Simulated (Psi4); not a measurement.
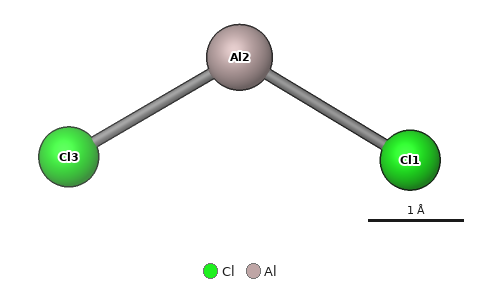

**Figure 1.** The structure as given in the input (ball-and-stick view, seen on its broad side; atoms are numbered from 1 in the order of the input). Sticks mark near contacts.

## AlCl2: molecular dynamics (part 1 of 2)

System: AlCl2, multiplicity 2.
Method: BLYP/def2-SVP, UKS, dispersion D4 (Psi4 1.11).

The geometry comes from this level: PBE0-D4/def2-TZVP (4 decimals).

**Input file (alcl2_ase.py)**
```python
import numpy as np
from ase.calculators.psi4 import Psi4
from ase.io import read
from ase import units
from ase.md.velocitydistribution import MaxwellBoltzmannDistribution, Stationary
from ase.md.verlet import VelocityVerlet

mol = read('alcl2.sdf')
calc = Psi4(atoms=mol, method='blyp-d4', basis='def2-SVP', memory='1600MB', num_threads=1, charge=0, multiplicity=2, label='alcl2', reference='uks')
mol.calc = calc

MaxwellBoltzmannDistribution(mol, temperature_K=100.0, rng=np.random.default_rng(337))
Stationary(mol)
dyn = VelocityVerlet(mol, 0.5 * units.fs)
def show():
    ep, ek = mol.get_potential_energy(), mol.get_kinetic_energy()
    print(f'step {dyn.nsteps:3d}  Epot {ep:14.6f}  Ekin {ek:9.6f}  Etot {ep + ek:14.6f} eV  T {mol.get_temperature():7.1f} K')
dyn.attach(show)
dyn.run(25)
```

**File alcl2.sdf**
```

     RDKit          3D

  3  2  0  0  0  0  0  0  0  0999 V2000
    1.3748    0.8683    0.8387 Cl  0  0  0  0  0  0  0  0  0  0  0  0
   -0.4321    0.5207   -0.1772 Al  0  0  0  0  0  2  0  0  0  0  0  0
   -0.9536   -1.4538   -0.6747 Cl  0  0  0  0  0  0  0  0  0  0  0  0
  2  1  1  0
  3  2  1  0
M  RAD  1   2   2
M  END
$$$$
```

Machine: 1 thread of Intel Xeon @ 2.50GHz (Skylake/Cascade Lake), 192 GiB of memory available, shared host.

Run as:
```bash
python alcl2_ase.py
```

**The program's output**
```
gradient() will perform analytic gradient computation.

   => Loading Basis Set <=

    Name: DEF2-SVP
    Role: ORBITAL
    Keyword: BASIS

   => BLYP-D4(BJ,EEQ)ATM: Empirical Dispersion <=

        a1 =       0.444889
        a2 =       4.093301
       alp =      16.000000
        s6 =       1.000000
        s8 =       2.340767
        s9 =       1.000000
        ga =       3.000000
        gc =       2.000000
        wf =       6.000000

         ---------------------------------------------------------
                                   SCF
                              UKS Reference
                        1 Threads,   1525 MiB Core
         ---------------------------------------------------------

  ==> Geometry <==

    Molecular point group: c1
    Full point group: C1

    Geometry (in Angstrom), charge = 0, multiplicity = 2:

       Center              X                  Y                   Z               Mass
    ------------   -----------------  -----------------  -----------------  -----------------
         CL           1.357744236832     0.915303500304     0.826158324964    34.968852682000
         AL          -0.479272976609     0.636065915890    -0.185672360371    26.981538530000
         CL          -0.987943076858    -1.406084172272    -0.682895805291    34.968852682000

  Running in c1 symmetry.

  Rotational constants: A =      0.67461  B =      0.07321  C =      0.06604 [cm^-1]
  Rotational constants: A =  20224.21767  B =   2194.84426  C =   1979.96723 [MHz]
  Nuclear repulsion =  151.499150569339747

  Charge       = 0
  Multiplicity = 2
  Electrons    = 47
  Nalpha       = 24
  Nbeta        = 23

  ==> Algorithm <==

  SCF Algorithm Type is DF.
  DIIS enabled.
  MOM disabled.
  Fractional occupation disabled.
  Guess Type is SAD.
  Energy threshold   = 1.00e-08
  Density threshold  = 1.00e-08
  Integral threshold = 1.00e-12

  ==> Primary Basis <==

  Basis Set: DEF2-SVP
    Blend: DEF2-SVP
    Number of shells: 24
    Number of basis functions: 54
    Number of Cartesian functions: 57
    Spherical Harmonics?: true
    Max angular momentum: 2

  ==> DFT Potential <==

   => LibXC <=

    Version 7.1.2

   => Composite Functional: BLYP-D4BJEEQATM <=

    BLYP GGA Exchange-Correlation Functional

    Deriv               =              1
    GGA                 =           TRUE
    Meta                =          FALSE

    Exchange Hybrid     =          FALSE
    MP2 Hybrid          =          FALSE

   => Exchange Functionals <=

    1.0000     XC_GGA_X_B88

   => Correlation Functionals <=

    1.0000     XC_GGA_C_LYP

   => LibXC Density Thresholds  <==

    XC_GGA_C_LYP:  1.00E-14
    XC_GGA_X_B88:  1.00E-15

   => Molecular Quadrature <=

    Radial Scheme          =       TREUTLER
    Pruning Scheme         =           NONE
    Nuclear Scheme         =       TREUTLER

    Blocking Scheme        =         OCTREE
    BS radius alpha        =              1
    Pruning alpha          =              1
    Radial Points          =             75
    Spherical Points       =            302
    Total Points           =          64115
    Total Blocks           =            574
    Max Points             =            256
    Max Functions          =             52
    Weights Tolerance      =       1.00E-15

   => Loading Basis Set <=

    Name: (DEF2-SVP AUX)
    Role: JKFIT
    Keyword: DF_BASIS_SCF

  ==> Integral Setup <==

  DFHelper Memory: AOs need 0.010 GiB; user supplied 1.043 GiB.
  SCF_SUBTYPE=INCORE selected. In-core MEM_DF algorithm will be used.
  Using in-core AOs.

  ==> MemDFJK: Density-Fitted J/K Matrices <==

    J tasked:                   Yes
    K tasked:                    No
    wK tasked:                   No
    Memory [MiB]:              1068
    Algorithm:                 Core
    Schwarz Cutoff:           1E-12
    Mask sparsity (%):       2.9492
    Fitting Condition:        1E-10

   => Auxiliary Basis Set <=

  Basis Set: (DEF2-SVP AUX)
    Blend: DEF2-UNIVERSAL-JKFIT
    Number of shells: 114
    Number of basis functions: 384
    Number of Cartesian functions: 465
    Spherical Harmonics?: true
    Max angular momentum: 4

  Cached 100.0% of DFT collocation blocks in 0.074 [GiB].

  Minimum eigenvalue in the overlap matrix is 3.5093506532E-02.
  Reciprocal condition number of the overlap matrix is 1.1081416706E-02.
    Using symmetric orthogonalization.

  ==> Pre-Iterations <==

  SCF Guess: Superposition of Atomic Densities via on-the-fly atomic UHF (no occupation information).

   -------------------------
    Irrep   Nso     Nmo
   -------------------------
     A         54      54
   -------------------------
    Total      54      54
   -------------------------

  ==> Iterations <==

                           Total Energy        Delta E     RMS |[F,P]|

   @DF-UKS iter SAD: -1162.33327680196771   -1.16233e+03   0.00000e+00
   @DF-UKS iter   1: -1162.49226998566814   -1.58993e-01   6.57386e-03 DIIS/ADIIS
   @DF-UKS iter   2: -1162.43898953635517    5.32804e-02   8.33077e-03 DIIS/ADIIS
   @DF-UKS iter   3: -1162.55064298222351   -1.11653e-01   1.93792e-03 DIIS/ADIIS
   @DF-UKS iter   4: -1162.55890588655598   -8.26290e-03   2.39727e-04 DIIS/ADIIS
   @DF-UKS iter   5: -1162.55899679723416   -9.09107e-05   6.21797e-05 DIIS
   @DF-UKS iter   6: -1162.55900382426103   -7.02703e-06   3.33591e-05 DIIS
   @DF-UKS iter   7: -1162.55900596284278   -2.13858e-06   6.24374e-06 DIIS
   @DF-UKS iter   8: -1162.55900603188638   -6.90436e-08   2.00553e-06 DIIS
   @DF-UKS iter   9: -1162.55900603936925   -7.48287e-09   2.84160e-07 DIIS
   @DF-UKS iter  10: -1162.55900603957707   -2.07820e-10   2.76991e-08 DIIS
   @DF-UKS iter  11: -1162.55900603957912   -2.04636e-12   8.55573e-09 DIIS
  Energy and wave function converged.

  ==> Post-Iterations <==

   Electrons on quadrature grid:
      Nalpha   =   23.9999923555 ; deviation = -7.645e-06
      Nbeta    =   22.9999925790 ; deviation = -7.421e-06
      Ntotal   =   46.9999849344 ; deviation = -1.507e-05

   @Spin Contamination Metric:   1.248842806E-03
   @S^2 Expected:                7.500000000E-01
   @S^2 Observed:                7.512488428E-01
   @S   Expected:                5.000000000E-01
   @S   Observed:                5.000000000E-01

    Orbital Energies [Eh]
    ---------------------

    Alpha Occupied:

       1A   -100.698673     2A   -100.693875     3A    -55.503001
       4A     -9.166072     5A     -9.160485     6A     -7.001484
       7A     -6.996238     8A     -6.996175     9A     -6.995544
      10A     -6.990633    11A     -6.989970    12A     -3.993484
      13A     -2.609131    14A     -2.606122    15A     -2.604981
      16A     -0.735261    17A     -0.722731    18A     -0.386557
      19A     -0.332702    20A     -0.295018    21A     -0.294991
      22A     -0.277133    23A     -0.270666    24A     -0.199130

    Alpha Virtual:

      25A     -0.083838    26A      0.008149    27A      0.011959
      28A      0.066921    29A      0.237832    30A      0.241299
      31A      0.249719    32A      0.325913    33A      0.329115
      34A      0.337453    35A      0.406203    36A      0.428870
      37A      0.554055    38A      0.604043    39A      0.722468
      40A      0.722744    41A      0.726217    42A      0.728445
      43A      0.730610    44A      0.759491    45A      0.773197
      46A      0.774406    47A      0.812915    48A      0.874920
      49A      0.897343    50A      0.906240    51A      0.921140
      52A      0.988392    53A      1.237188    54A      1.252131

    Beta Occupied:

       1A   -100.697844     2A   -100.693010     3A    -55.500561
       4A     -9.165310     5A     -9.159689     6A     -6.999534
       7A     -6.995785     8A     -6.994811     9A     -6.994115
      10A     -6.990161    11A     -6.989221    12A     -3.990310
      13A     -2.606108    14A     -2.602374    15A     -2.601231
      16A     -0.730873    17A     -0.718149    18A     -0.378162
      19A     -0.326182    20A     -0.292724    21A     -0.290244
      22A     -0.275589    23A     -0.268304

    Beta Virtual:

      24A     -0.154431    25A     -0.061638    26A      0.019769
      27A      0.028601    28A      0.074333    29A      0.246526
      30A      0.255771    31A      0.258864    32A      0.338605
      33A      0.367745    34A      0.380034    35A      0.425211
      36A      0.446872    37A      0.559513    38A      0.607950
      39A      0.725068    40A      0.725214    41A      0.731247
      42A      0.732817    43A      0.736042    44A      0.764132
      45A      0.779042    46A      0.779474    47A      0.822486
      48A      0.878107    49A      0.902529    50A      0.915863
      51A      0.923736    52A      0.996508    53A      1.243016
      54A      1.257604

    Final Occupation by Irrep:
              A
    DOCC [    23 ]
    SOCC [     1 ]
    NA   [    24 ]
    NB   [    23 ]

  @DF-UKS Final Energy: -1162.55900603957912

   => Energetics <=

    Nuclear Repulsion Energy =            151.4991505693397471
    One-Electron Energy =               -1909.7966577872880407
    Two-Electron Energy =                 670.9127088095151521
    DFT Exchange-Correlation Energy =     -75.1675264986504317
    Empirical Dispersion Energy =          -0.0066811324954532
    VV10 Nonlocal Energy =                  0.0000000000000000
    Total Energy =                      -1162.5590060395791170

  UHF NO Occupations:
  HONO-2 :   22  A 1.9997594
  HONO-1 :   23  A 1.9996843
  HONO-0 :   24  A 1.0000000
  LUNO+0 :   25  A 0.0003157
  LUNO+1 :   26  A 0.0002406
  LUNO+2 :   27  A 0.0000337
  LUNO+3 :   28  A 0.0000100

Computation Completed

Properties will be evaluated at   0.000000,   0.000000,   0.000000 [a0]

Properties computed using the SCF density matrix

 Multipole Moments:

 ------------------------------------------------------------------------------------
     Multipole            Electronic (a.u.)      Nuclear  (a.u.)        Total (a.u.)
 ------------------------------------------------------------------------------------

 L = 1.  Multiply by 2.5417464519 to convert [e a0] to [Debye]
 Dipole X            :         -0.4148931            0.1059589           -0.3089342
 Dipole Y            :          0.6448070           -0.1406231            0.5041839
 Dipole Z            :         -0.1503273            0.0410489           -0.1092784
 Magnitude           :                                                    0.6013182
```

Cost: the Psi4 run behind this (3 atoms in its input) took 85 s of wall time on one thread of Intel Xeon Platinum 8259CL (Skylake/Cascade Lake). The machine was shared with other jobs, which can slow a run.
